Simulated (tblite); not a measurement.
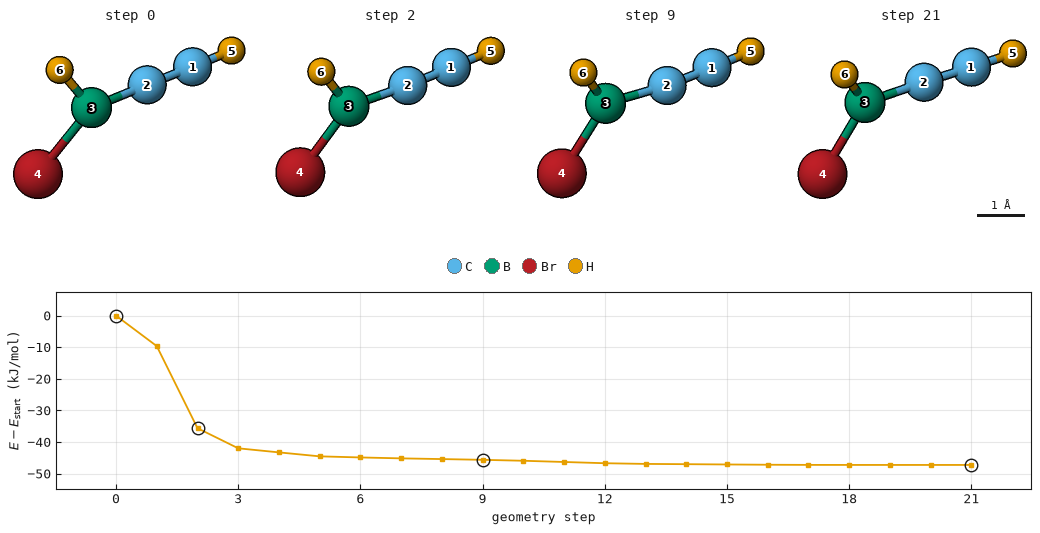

Frames of a relaxation of C₂H₂BBr, marked on the history of the run. Style: ball-and-stick. Shown from a free direction.

Method: tblite, GFN2-xTB geometry optimisation, gas phase. 

Q: Describe the path.

A: B3 moves most after the best rigid fit: 0.27 Å. By element the largest moves are B 0.27 Å, H 0.17 Å, Br 0.13 Å, C 0.11 Å. Among the contacts that change: B3–Br4 2.022 → 1.868 Å, B3–H6 1.210 → 1.173 Å, C2–B3 1.531 → 1.499 Å, C1–C2 1.229 → 1.206 Å. Among the angles between lasting bonds that change: Br4–B3–H6 111.5° → 118.9°, C2–B3–Br4 114.7° → 119.5°. Over 21 geometry steps the energy falls by 47.2 kJ/mol. From step 0 to 2: B3 moves most (0.12 Å), energy −35.6 kJ/mol. From step 2 to 9: B3 moves most (0.13 Å), energy −10.00 kJ/mol. From step 9 to 21: C2 moves most (0.12 Å), energy −1.62 kJ/mol.

```json
{"step": "0", "E − E(0), kJ/mol": "0.00"}
{"step": "1", "E − E(0), kJ/mol": "-9.64"}
{"step": "2", "E − E(0), kJ/mol": "-35.61"}
{"step": "3", "E − E(0), kJ/mol": "-41.97"}
{"step": "4", "E − E(0), kJ/mol": "-43.26"}
{"step": "5", "E − E(0), kJ/mol": "-44.51"}
{"step": "6", "E − E(0), kJ/mol": "-44.86"}
{"step": "7", "E − E(0), kJ/mol": "-45.15"}
{"step": "8", "E − E(0), kJ/mol": "-45.37"}
{"step": "9", "E − E(0), kJ/mol": "-45.61"}
{"step": "10", "E − E(0), kJ/mol": "-45.91"}
{"step": "11", "E − E(0), kJ/mol": "-46.29"}
{"step": "12", "E − E(0), kJ/mol": "-46.69"}
{"step": "13", "E − E(0), kJ/mol": "-46.91"}
{"step": "14", "E − E(0), kJ/mol": "-46.99"}
{"step": "15", "E − E(0), kJ/mol": "-47.08"}
{"step": "16", "E − E(0), kJ/mol": "-47.17"}
{"step": "17", "E − E(0), kJ/mol": "-47.21"}
{"step": "18", "E − E(0), kJ/mol": "-47.23"}
{"step": "19", "E − E(0), kJ/mol": "-47.23"}
{"step": "20", "E − E(0), kJ/mol": "-47.23"}
{"step": "21", "E − E(0), kJ/mol": "-47.23"}
```

Timing: the GFN2-xTB geometry optimisation behind this (6 atoms in its input) needed 0.1 s (wall time) on one thread of Arm Neoverse N1, with a peak memory of 0.18 GiB. The host was shared with other jobs, which can slow a run.
